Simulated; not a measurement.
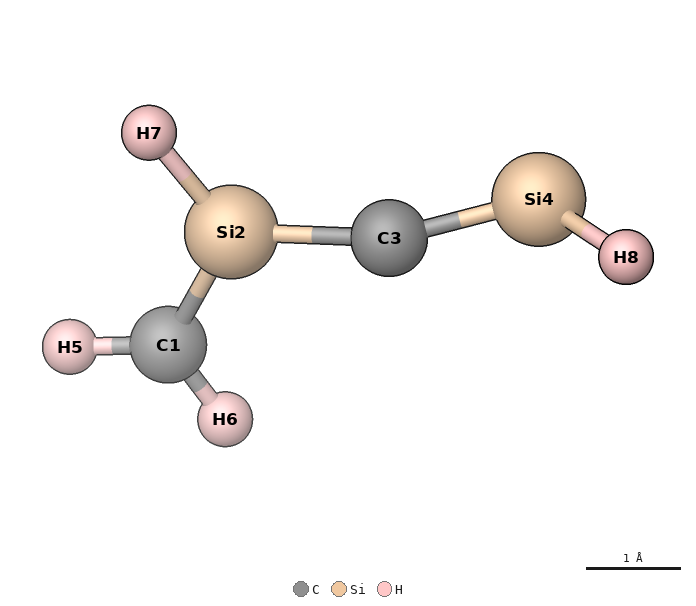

Orthographic view. Distant atoms are faded towards the background colour. The geometry was computed by an optimisation with PBE0-D4/def2-TZVP. No frequency run is at hand to confirm it as a minimum.

List all interatomic distances (Å) as a matrix.

| atom | C1 | Si2 | C3 | Si4 | H5 | H6 | H7 | H8 |
| --- | --- | --- | --- | --- | --- | --- | --- | --- |
| C1 | 0.00 |  |  |  |  |  |  |  |
| Si2 | 1.72 | 0.00 |  |  |  |  |  |  |
| C3 | 3.06 | 1.78 | 0.00 |  |  |  |  |  |
| Si4 | 4.56 | 3.36 | 1.65 | 0.00 |  |  |  |  |
| H5 | 1.08 | 2.48 | 4.05 | 5.58 | 0.00 |  |  |  |
| H6 | 1.08 | 2.46 | 3.28 | 4.57 | 1.84 | 0.00 |  |  |
| H7 | 2.76 | 1.48 | 2.80 | 4.23 | 3.05 | 3.73 | 0.00 |  |
| H8 | 5.63 | 4.52 | 2.75 | 1.49 | 6.68 | 5.52 | 5.37 | 0.00 |

Run time: the PBE0-D4/def2-TZVP run behind this (8 atoms in its input) took 99 s of wall time on 2 threads of AMD EPYC 7571. The host was shared with other jobs. The program was a development build.
